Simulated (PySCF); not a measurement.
# C$_{4}$H$_{12}$N$_{2}$Si$_{2}$ (SMILES C[SiH2]N[SiH2]CCC#N): what the fields show

```xyz
20

C     3.3111    0.7804    0.0635
Si    2.7055   -0.8126   -0.7515
N     0.9811   -0.8897   -0.5376
Si   -0.1367    0.3114   -0.0074
C    -1.8745   -0.4419   -0.1732
C    -2.9468    0.5298    0.3224
C    -4.2597   -0.0429    0.1784
N    -5.2865   -0.5297    0.0487
H     2.8227    1.6492   -0.3664
H     3.1037    0.7811    1.1291
H     4.3817    0.9036   -0.0663
H     3.0142   -0.8134   -2.1888
H     3.2827   -2.0013   -0.1108
H     0.5743   -1.7670   -0.8202
H    -0.0556    1.5194   -0.8402
H     0.1062    0.6700    1.3970
H    -2.0835   -0.6968   -1.2135
H    -1.9483   -1.3698    0.3962
H    -2.7861    0.7697    1.3767
H    -2.9104    1.4611   -0.2489
```

Geometry: GFN2-xTB.

The calculation used PBE0/pcSseg-1, SCF density, gas phase, non-relativistic (PySCF 2.14.0).

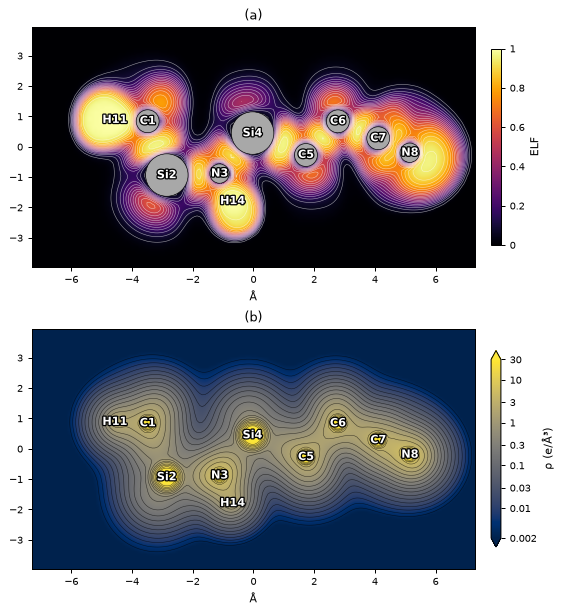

Figure 1. (a) electron localisation function; (b) total electron density on the plane of atoms C5, C6 and C7. Grey discs cover the atomic cores in the ELF map.

Read the bonding off the picture.

Answer.
- The section cuts through C, Si, N and H sites.
- C–N (1.14 Å): ρ at the midpoint is about 3.6 e/Å³; the ELF peaks at about 0.85 between the atoms: a short, multiple covalent bond.
- C–C (1.44 Å): ρ is about 1.8 e/Å³ halfway; the ELF peaks at about 0.95 between the atoms (a covalent bond).
- Si–N (1.72 Å): ρ at the midpoint is about 1.1 e/Å³; the ELF peaks at about 0.90 between the atoms (a shared but strongly polarised pair).
- C–Si (1.89 Å): ρ is about 0.94 e/Å³ halfway; the ELF peaks at about 0.95 between the atoms (localised, covalent bonding).
- N–H (1.01 Å): ρ at the midpoint is about 2.8 e/Å³; the ELF climbs to about 1 towards the hydrogen, as it does in any bond to H; a covalent bond by its length.
- The ELF also peaks beside N8, away from the bonds: lone-pair regions.

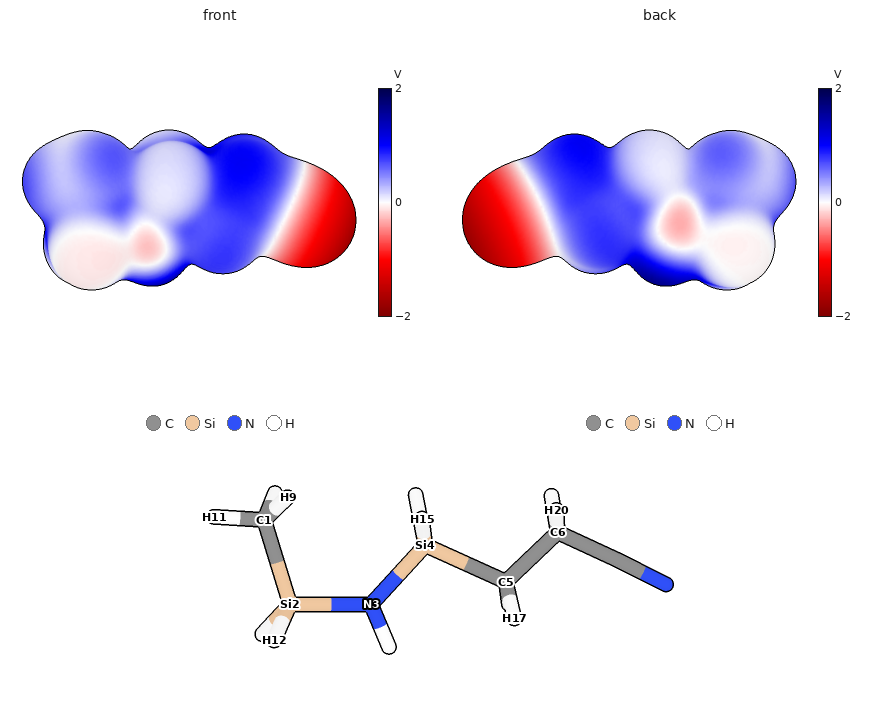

Figure 2. The molecular electrostatic potential painted on the density surface at 0.001 e/bohr³, seen from the front and from behind; the colour scale runs from red (negative) to blue (positive). The bare structure is drawn below in the same view.

Where is the surface potential most negative and most positive?

Answer. The most negative region (about −1.7 V) lies over N8, the most positive (about +1.6 V) over H14. N8 is a likely acceptor of a hydrogen bond.

How polar is the molecule by this calculation?

Answer. Its dipole moment is 3.94 D.

The PBE0/pcSseg-1 NMR shielding run behind this (20 atoms in its input) took 91 s (wall time) on one thread of Arm Neoverse N1, with a peak memory of 0.94 GiB. The host was shared with other jobs.
